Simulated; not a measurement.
```xyz
12
Lattice="4.2304 0.0000 0.0000 0.0000 4.2304 0.0000 0.0000 0.0000 17.9352" Properties=species:S:1:pos:R:3 pbc="T T T"
As    0.0000    0.0000    0.0000
As    2.1152    2.1152    8.9676
Ga    0.0000    2.1152    1.3604
Ga    2.1152    0.0000   10.3280
Sb    2.1152    2.1152    2.9233
Sb    0.0000    0.0000   11.8909
Ga    2.1152    0.0000    4.4838
Ga    0.0000    2.1152   13.4514
Sb    0.0000    0.0000    6.0444
Sb    2.1152    2.1152   15.0120
Ga    0.0000    2.1152    7.6072
Ga    2.1152    0.0000   16.5749
```

Space group I-4m2; started from the ordered alloy on zincblende lattice prototype, which need not be the ambient phase; computed pressure about 2 GPa in this cell.

Method: DFT, PBE with spin-orbit coupling, plane waves, PAW.

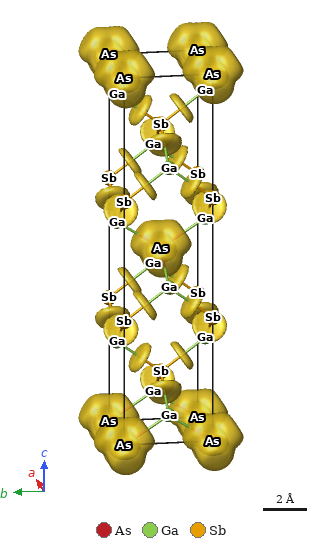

Ga₃Sb₂As. Isosurface of the ELF at 0.6 (yellow), seen at an oblique angle. Core shells and regions of very low density are left out. Sticks mark near contacts.

In a PAW calculation such maps are meaningful between the atoms, not at the nuclei.

What do the ELF domains correspond to?

Answer. At this value the surface marks out 16 regions between bonded Ga–Sb atoms (shared pairs) and two regions on As in which the atom's valence shell and bonds are merged, counted in one cell of 12 atoms. Regions shared between cells count once.

Values along some short contacts:
Ga–As (2.51 Å): the ELF peaks at about 0.80 between the atoms (localised, covalent bonding). Ga–Sb (2.63 Å): the ELF peaks at about 0.70 between the atoms.

The run behind this (6 atoms in its input) took 2.7 min (wall time) on 4 threads of Arm Neoverse V1, with a peak memory of 2.4 GiB. Launch command: `dft run input.yaml --threads 4 --pin off --max-ram 6451MiB --backend cpu --events-out ev --progress --plain --runs-dir out`. The host was shared with other jobs. The program was a development build.
